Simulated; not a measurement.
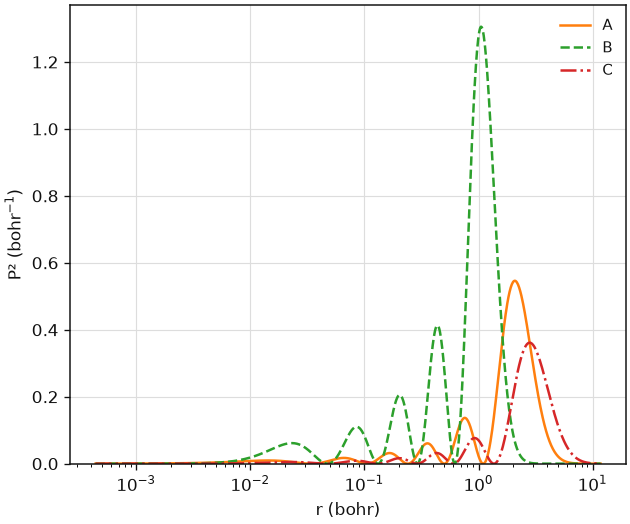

Atomic flerovium (Fl); electrons: [Rn] 5f13 6d9 7s2 7p4 (5f5/2: 6, 5f7/2: 7, 6d3/2: 4, 6d5/2: 5, 7p1/2: 2, 7p3/2: 2). All numbers are computed, not measured: Dirac Kohn-Sham, PBE, spin-unpolarised, spherical densities, finite nucleus (the in-house radial solver).

The plot shows the radial probability densities P² (large components) of 7p1/2, 7p3/2 and 6p3/2.

Q: Which curve belongs to which orbital?

Answer: A is 7p1/2; B is 6p3/2; C is 7p3/2. 6p3/2: outer maximum at 1.05 bohr, ⟨r⟩ = 1.14 bohr, 4 nodes, eigenvalue −75.9 eV; 7p1/2: outer maximum at 2.08 bohr, ⟨r⟩ = 2.47 bohr, 5 nodes, eigenvalue −9.12 eV; 7p3/2: outer maximum at 2.81 bohr, ⟨r⟩ = 3.50 bohr, 5 nodes, eigenvalue −3.63 eV.

The run behind this needed 0.28 s on one thread (processor not recorded).
